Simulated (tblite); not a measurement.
# Saddle-point search, with input and output: C5H8O2Si

- system: C5H8O2Si
- method: GFN2-xTB saddle search (eigenvector following) and harmonic vibrations, gas phase (tblite 0.8.0)

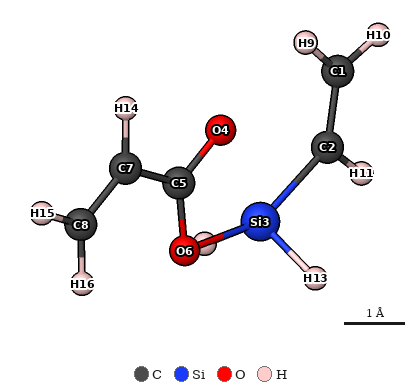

Fig. 1: The starting structure (ball-and-stick view, seen at a tilt; atoms are numbered from 1 in the order of the input).

**The input**
```
{"job": {"xc": "GFN2-xTB", "basis": "xTB", "kind": "saddle"}, "charge": 0, "multiplicity": 1}
C     -3.011793     0.552197     0.564494
C     -2.601920    -0.601554     0.061205
Si    -0.847796    -1.185024    -0.364481
O     -0.087122     0.720487     0.287737
C      1.020206     0.247468    -0.020295
O      1.015879    -0.936577    -0.474679
C      2.262973     1.010695     0.133810
C      3.447276     0.512994    -0.195025
H     -2.310795     1.335479     0.795689
H     -4.051868     0.766922     0.763507
H     -3.350855    -1.356384    -0.156622
H     -0.623315    -2.299123     0.557851
H     -0.887628    -1.367733    -1.816184
H      2.135777     2.006978     0.533762
H      4.356533     1.079050    -0.079616
H      3.534449    -0.485875    -0.591152
```

The first line tells a small driver script what to run in tblite; the rest is the geometry in Å.

Run as:
```bash
OMP_NUM_THREADS=1 python <driver script> task.json out
```

**Log**
```
step      E/eV     max force
  0    -669.54450   0.1049
  1    -669.54335   0.0090
  2    -669.54353   0.0105
  3    -669.54418   0.0244
  4    -669.54675   0.0829
  5    -669.54657   0.0301
  6    -669.55054   0.0625
  7    -669.54770   0.0302
  8    -669.55029   0.0383
  9    -669.55349   0.0588
 10    -669.55536   0.1010
 11    -669.55769   0.0752
 12    -669.56099   0.0895
 13    -669.56444   0.1022
 14    -669.56839   0.1138
 15    -669.57305   0.1341
 16    -669.57830   0.0972
 17    -669.58546   0.1077
 18    -669.59131   0.1899
 19    -669.58827   0.0556
 20    -669.59203   0.0409
 21    -669.59708   0.0410
 22    -669.60313   0.0522
 23    -669.60734   0.0617
 24    -669.61039   0.0664
 25    -669.61350   0.0599
 26    -669.61749   0.0652
 27    -669.62062   0.1128
 28    -669.62405   0.0961
 29    -669.62681   0.1806
 30    -669.62584   0.0305
 31    -669.62748   0.0354
 32    -669.62868   0.0699
 33    -669.62801   0.0180
 34    -669.62867   0.0214
 35    -669.62924   0.0254
 36    -669.62975   0.0152
 37    -669.63033   0.0318
 38    -669.63060   0.0215
 39    -669.63062   0.0272
 40    -669.63064   0.0071
 41    -669.63065   0.0000
lowest wavenumbers (cm-1): -238.3 45.2 66.6 101.7 142.1 172.4
```

**Trajectory as extended XYZ (Å, eV, eV/Å), 12 frames, from step=0 to step=41**
```
16
Properties=species:S:1:pos:R:3:forces:R:3 step=0 energy=-669.54450
C    -3.0118    0.5522    0.5645    0.0050   0.0030  -0.0090
C    -2.6019   -0.6016    0.0612    0.0110   0.0100  -0.0020
Si   -0.8478   -1.1850   -0.3645   -0.0720   0.0680   0.0340
O    -0.0871    0.7205    0.2877   -0.0420  -0.0860  -0.0370
C     1.0202    0.2475   -0.0203   -0.0080  -0.0040   0.0170
O     1.0159   -0.9366   -0.4747    0.1030   0.0170  -0.0100
C     2.2630    1.0107    0.1338   -0.0090  -0.0060  -0.0080
C     3.4473    0.5130   -0.1950   -0.0090  -0.0030   0.0050
H    -2.3108    1.3355    0.7957    0.0070  -0.0110   0.0010
H    -4.0519    0.7669    0.7635    0.0080  -0.0180  -0.0050
H    -3.3509   -1.3564   -0.1566    0.0140   0.0110   0.0080
H    -0.6233   -2.2991    0.5579    0.0090   0.0170  -0.0030
H    -0.8876   -1.3677   -1.8162    0.0080   0.0130   0.0140
H     2.1358    2.0070    0.5338    0.0090  -0.0150  -0.0070
H     4.3565    1.0791   -0.0796   -0.0140  -0.0040   0.0000
H     3.5344   -0.4859   -0.5912   -0.0200   0.0070   0.0030
16
Properties=species:S:1:pos:R:3:forces:R:3 step=3 energy=-669.54418
C    -3.0012    0.5489    0.5630    0.0000  -0.0010   0.0010
C    -2.5900   -0.6076    0.0679    0.0010  -0.0010   0.0030
Si   -0.8409   -1.1912   -0.3678    0.0010  -0.0030  -0.0010
O    -0.0981    0.7564    0.2622    0.0140  -0.0060  -0.0190
C     1.0089    0.2699   -0.0131   -0.0090  -0.0030  -0.0010
O     1.0094   -0.9278   -0.4391   -0.0060   0.0110   0.0170
C     2.2588    1.0210    0.1384   -0.0010   0.0000  -0.0010
C     3.4332    0.5033   -0.1938    0.0000   0.0000   0.0010
H    -2.3015    1.3351    0.7865    0.0000   0.0000   0.0000
H    -4.0416    0.7583    0.7635    0.0000   0.0000   0.0010
H    -3.3372   -1.3662   -0.1400    0.0010  -0.0020   0.0040
H    -0.6237   -2.3248    0.5330   -0.0040  -0.0050  -0.0080
H    -0.8732   -1.3514   -1.8215    0.0040   0.0090   0.0020
H     2.1475    2.0202    0.5341    0.0000   0.0010  -0.0030
H     4.3523    1.0537   -0.0858    0.0000   0.0000   0.0000
H     3.4973   -0.4980   -0.5876    0.0000  -0.0010   0.0020
16
Properties=species:S:1:pos:R:3:forces:R:3 step=7 energy=-669.54770
C    -3.0011    0.5466    0.5703    0.0000   0.0000   0.0030
C    -2.5894   -0.6089    0.0736    0.0010  -0.0020   0.0060
Si   -0.8401   -1.1906   -0.3627    0.0000   0.0020   0.0010
O    -0.1030    0.7699    0.2084   -0.0050   0.0070  -0.0290
C     1.0093    0.2688   -0.0147    0.0010  -0.0020  -0.0020
O     1.0153   -0.9459   -0.3876    0.0040  -0.0090   0.0250
C     2.2582    1.0213    0.1372   -0.0010   0.0000  -0.0010
C     3.4327    0.5037   -0.1948    0.0000   0.0000   0.0020
H    -2.3015    1.3314    0.7988    0.0010   0.0010   0.0000
H    -4.0423    0.7573    0.7657    0.0010   0.0000   0.0030
H    -3.3366   -1.3658   -0.1404    0.0010  -0.0030   0.0090
H    -0.6418   -2.3466    0.5147   -0.0080  -0.0150  -0.0150
H    -0.8541   -1.3209   -1.8186    0.0070   0.0200  -0.0020
H     2.1461    2.0227    0.5269   -0.0020   0.0020  -0.0060
H     4.3515    1.0554   -0.0907   -0.0010   0.0010   0.0010
H     3.4971   -0.4986   -0.5860    0.0010  -0.0020   0.0060
16
Properties=species:S:1:pos:R:3:forces:R:3 step=11 energy=-669.55769
C    -3.0009    0.5454    0.5790    0.0020   0.0000   0.0050
C    -2.5881   -0.6110    0.0856    0.0020  -0.0010   0.0110
Si   -0.8392   -1.1875   -0.3562    0.0020  -0.0030  -0.0020
O    -0.1096    0.7820    0.1259    0.0410  -0.0290  -0.0560
C     1.0103    0.2644   -0.0174   -0.0270  -0.0120  -0.0040
O     1.0237   -0.9715   -0.3105   -0.0140   0.0330   0.0530
C     2.2562    1.0211    0.1366   -0.0050  -0.0010  -0.0040
C     3.4313    0.5048   -0.1954    0.0000   0.0000   0.0040
H    -2.3021    1.3311    0.8076    0.0010   0.0020   0.0000
H    -4.0427    0.7568    0.7703    0.0020   0.0000   0.0070
H    -3.3344   -1.3684   -0.1293    0.0030  -0.0040   0.0160
H    -0.6675   -2.3803    0.4795   -0.0140  -0.0200  -0.0320
H    -0.8251   -1.2725   -1.8141    0.0140   0.0310   0.0030
H     2.1420    2.0251    0.5188   -0.0050   0.0040  -0.0130
H     4.3493    1.0588   -0.0959   -0.0020   0.0020   0.0020
H     3.4968   -0.4983   -0.5843    0.0020  -0.0030   0.0110
16
Properties=species:S:1:pos:R:3:forces:R:3 step=14 energy=-669.56839
C    -2.9978    0.5422    0.5980    0.0050   0.0000   0.0050
C    -2.5887   -0.6043    0.0789   -0.0010   0.0000   0.0140
Si   -0.8380   -1.1862   -0.3445    0.0020  -0.0070  -0.0080
O    -0.1141    0.7806    0.0484    0.0750  -0.0590  -0.0620
C     1.0114    0.2547   -0.0138   -0.0460  -0.0230  -0.0060
O     1.0311   -0.9975   -0.2204   -0.0290   0.0760   0.0610
C     2.2516    1.0219    0.1317   -0.0090  -0.0010  -0.0060
C     3.4281    0.5100   -0.2023    0.0010  -0.0010   0.0060
H    -2.2954    1.3136    0.8627   -0.0020  -0.0010  -0.0040
H    -4.0410    0.7612    0.7731    0.0050   0.0010   0.0110
H    -3.3387   -1.3466   -0.1725    0.0070  -0.0010   0.0240
H    -0.7007   -2.4052    0.4615   -0.0140  -0.0180  -0.0430
H    -0.7811   -1.2504   -1.8013    0.0140   0.0330   0.0040
H     2.1324    2.0311    0.4986   -0.0080   0.0030  -0.0170
H     4.3429    1.0717   -0.1170   -0.0040   0.0020   0.0040
H     3.4979   -0.4968   -0.5810    0.0040  -0.0030   0.0170
16
Properties=species:S:1:pos:R:3:forces:R:3 step=18 energy=-669.59131
C    -2.9985    0.5486    0.6135    0.0000   0.0090   0.0090
C    -2.5876   -0.6006    0.1029    0.0100  -0.0050   0.0090
Si   -0.8403   -1.1665   -0.3457   -0.0010  -0.0300  -0.0190
O    -0.1168    0.7497   -0.0742    0.1510  -0.1140  -0.0160
C     1.0176    0.2290   -0.0106   -0.0870  -0.0390  -0.0070
O     1.0467   -1.0334   -0.0902   -0.0580   0.1590   0.0360
C     2.2431    1.0201    0.1252   -0.0160  -0.0010  -0.0090
C     3.4257    0.5142   -0.1965    0.0010  -0.0020   0.0080
H    -2.3006    1.3296    0.8609    0.0120   0.0130  -0.0030
H    -4.0411    0.7614    0.7992    0.0060   0.0020   0.0150
H    -3.3335   -1.3520   -0.1285   -0.0030  -0.0100   0.0190
H    -0.7461   -2.4540    0.3600   -0.0080   0.0100  -0.0500
H    -0.7194   -1.1724   -1.7975    0.0030   0.0080  -0.0010
H     2.1100    2.0386    0.4606   -0.0110  -0.0070  -0.0260
H     4.3339    1.0888   -0.1287   -0.0060   0.0040   0.0060
H     3.5068   -0.5010   -0.5504    0.0060   0.0040   0.0280
16
Properties=species:S:1:pos:R:3:forces:R:3 step=22 energy=-669.60313
C    -2.9775    0.5599    0.6291    0.0040  -0.0030   0.0030
C    -2.5859   -0.5968    0.1189   -0.0020   0.0030   0.0100
Si   -0.8506   -1.1634   -0.3706   -0.0070  -0.0120  -0.0090
O    -0.1218    0.7140   -0.1354    0.0410  -0.0320  -0.0040
C     1.0160    0.2054   -0.0227   -0.0210  -0.0090  -0.0040
O     1.0521   -1.0539   -0.0583   -0.0120   0.0430   0.0050
C     2.2260    1.0190    0.1132    0.0120   0.0040  -0.0080
C     3.4235    0.5239   -0.1694   -0.0170  -0.0040   0.0100
H    -2.2707    1.3428    0.8455    0.0010   0.0000  -0.0060
H    -4.0133    0.7776    0.8462    0.0130   0.0000   0.0100
H    -3.3395   -1.3501   -0.0793    0.0040   0.0010   0.0170
H    -0.7684   -2.4791    0.2829   -0.0030   0.0080  -0.0270
H    -0.7074   -1.1621   -1.8191   -0.0030   0.0050  -0.0070
H     2.0684    2.0462    0.4112   -0.0020  -0.0250  -0.0300
H     4.3194    1.1178   -0.1041   -0.0070  -0.0030   0.0070
H     3.5298   -0.5013   -0.4881    0.0000   0.0250   0.0340
16
Properties=species:S:1:pos:R:3:forces:R:3 step=26 energy=-669.61749
C    -2.9467    0.5599    0.6727    0.0020   0.0020   0.0030
C    -2.5814   -0.5955    0.1400   -0.0010  -0.0040   0.0040
Si   -0.8658   -1.1560   -0.4192   -0.0070  -0.0020  -0.0010
O    -0.1323    0.6909   -0.2110   -0.0090   0.0070  -0.0050
C     1.0103    0.1942   -0.0730    0.0070   0.0060  -0.0050
O     1.0552   -1.0620   -0.0822    0.0040  -0.0140  -0.0070
C     2.2050    1.0289    0.0596    0.0590  -0.0140  -0.0130
C     3.4226    0.5236   -0.0946   -0.0630   0.0090   0.0140
H    -2.2293    1.3412    0.8592   -0.0050  -0.0040  -0.0050
H    -3.9706    0.7786    0.9393    0.0130  -0.0010   0.0060
H    -3.3440   -1.3473   -0.0258    0.0080   0.0040   0.0110
H    -0.7793   -2.4947    0.1852    0.0000   0.0030  -0.0100
H    -0.7287   -1.1446   -1.8679   -0.0060   0.0030  -0.0060
H     2.0205    2.0772    0.2481    0.0080  -0.0250  -0.0170
H     4.3081    1.1324   -0.0287   -0.0010   0.0020   0.0100
H     3.5563   -0.5267   -0.3016   -0.0090   0.0290   0.0220
16
Properties=species:S:1:pos:R:3:forces:R:3 step=29 energy=-669.62681
C    -2.9055    0.5611    0.7174   -0.0040  -0.0180  -0.0080
C    -2.5694   -0.5976    0.1713   -0.0030   0.0200   0.0130
Si   -0.8837   -1.1513   -0.4789   -0.0120   0.0020   0.0000
O    -0.1442    0.6738   -0.2994    0.0030  -0.0010   0.0030
C     1.0037    0.1861   -0.1528    0.0100   0.0030  -0.0010
O     1.0587   -1.0680   -0.1579   -0.0010   0.0040  -0.0010
C     2.1849    1.0364   -0.0026    0.1730  -0.0390  -0.0150
C     3.4129    0.5258    0.0009   -0.1790   0.0220   0.0100
H    -2.1812    1.3467    0.8517   -0.0040  -0.0030  -0.0010
H    -3.9115    0.7788    1.0471    0.0230  -0.0070  -0.0030
H    -3.3372   -1.3538    0.0601    0.0060   0.0020   0.0040
H    -0.7800   -2.5032    0.0937   -0.0010   0.0020  -0.0040
H    -0.7842   -1.1357   -1.9303   -0.0030   0.0020  -0.0020
H     1.9828    2.0972    0.0784    0.0370  -0.0900  -0.0090
H     4.2895    1.1439    0.0949   -0.0090   0.0000   0.0020
H     3.5644   -0.5403   -0.0935   -0.0360   0.1000   0.0120
16
Properties=species:S:1:pos:R:3:forces:R:3 step=33 energy=-669.62801
C    -2.9068    0.5583    0.7209    0.0010   0.0010   0.0020
C    -2.5692   -0.5978    0.1716    0.0010  -0.0020   0.0010
Si   -0.8837   -1.1489   -0.4793   -0.0020   0.0000  -0.0020
O    -0.1433    0.6764   -0.2973   -0.0010   0.0000  -0.0020
C     1.0050    0.1878   -0.1567    0.0010   0.0000  -0.0020
O     1.0590   -1.0662   -0.1632    0.0000  -0.0010  -0.0030
C     2.1879    1.0365   -0.0114    0.0160  -0.0040  -0.0040
C     3.4116    0.5247    0.0065   -0.0170   0.0030   0.0050
H    -2.1837    1.3443    0.8589    0.0000   0.0000  -0.0020
H    -3.9129    0.7733    1.0504    0.0040   0.0000   0.0030
H    -3.3360   -1.3543    0.0569    0.0020   0.0000   0.0050
H    -0.7791   -2.5011    0.0922    0.0000   0.0000  -0.0040
H    -0.7867   -1.1304   -1.9309   -0.0020   0.0010  -0.0020
H     1.9905    2.0963    0.0590    0.0020  -0.0060  -0.0050
H     4.2894    1.1412    0.0988   -0.0020   0.0010   0.0040
H     3.5582   -0.5403   -0.0763   -0.0030   0.0080   0.0070
16
Properties=species:S:1:pos:R:3:forces:R:3 step=37 energy=-669.63033
C    -2.8768    0.5569    0.7522   -0.0010   0.0030   0.0020
C    -2.5610   -0.5963    0.1840    0.0000  -0.0040  -0.0010
Si   -0.8945   -1.1475   -0.5139   -0.0040   0.0000   0.0000
O    -0.1489    0.6655   -0.3529   -0.0010   0.0000   0.0000
C     1.0017    0.1816   -0.2050    0.0030   0.0000   0.0000
O     1.0607   -1.0711   -0.2038    0.0000   0.0000  -0.0010
C     2.1777    1.0385   -0.0528    0.0300  -0.0090   0.0020
C     3.3978    0.5305    0.0644   -0.0310   0.0070  -0.0020
H    -2.1467    1.3396    0.8731   -0.0040  -0.0030  -0.0010
H    -3.8711    0.7732    1.1150    0.0060   0.0000  -0.0010
H    -3.3336   -1.3495    0.0879    0.0050   0.0030   0.0020
H    -0.7825   -2.5049    0.0446    0.0000   0.0010  -0.0020
H    -0.8173   -1.1319   -1.9667   -0.0010   0.0010   0.0000
H     1.9776    2.1003   -0.0507    0.0050  -0.0100  -0.0010
H     4.2699    1.1526    0.1715   -0.0030   0.0000   0.0010
H     3.5469   -0.5375    0.0533   -0.0050   0.0120   0.0020
16
Properties=species:S:1:pos:R:3:forces:R:3 step=41 energy=-669.63065
C    -2.8647    0.5593    0.7587    0.0000   0.0000   0.0000
C    -2.5545   -0.5988    0.1972    0.0000   0.0000   0.0000
Si   -0.8996   -1.1459   -0.5305    0.0000   0.0000   0.0000
O    -0.1508    0.6605   -0.3712    0.0000   0.0000   0.0000
C     1.0011    0.1777   -0.2249    0.0000   0.0000   0.0000
O     1.0625   -1.0742   -0.2277    0.0000   0.0000   0.0000
C     2.1743    1.0375   -0.0666    0.0000   0.0000   0.0000
C     3.3904    0.5323    0.0900    0.0000   0.0000   0.0000
H    -2.1372    1.3476    0.8542    0.0000   0.0000   0.0000
H    -3.8519    0.7739    1.1413    0.0000   0.0000   0.0000
H    -3.3242   -1.3576    0.1269    0.0000   0.0000   0.0000
H    -0.7826   -2.5085    0.0142    0.0000   0.0000   0.0000
H    -0.8359   -1.1237   -1.9837    0.0000   0.0000   0.0000
H     1.9746    2.0988   -0.0882    0.0000   0.0000   0.0000
H     4.2598    1.1566    0.2062    0.0000   0.0000   0.0000
H     3.5388   -0.5353    0.1043    0.0000   0.0000   0.0000
```

**Key numbers**

```tsv
quantity	value
outcome	converged
total energy	−669.6306 eV
point group	C1
hardware	1 CPU thread, shared host
wall time	15 s
peak memory	0.19 GiB
```

Hardware: one thread of Arm Neoverse N1. The machine was shared with other jobs.
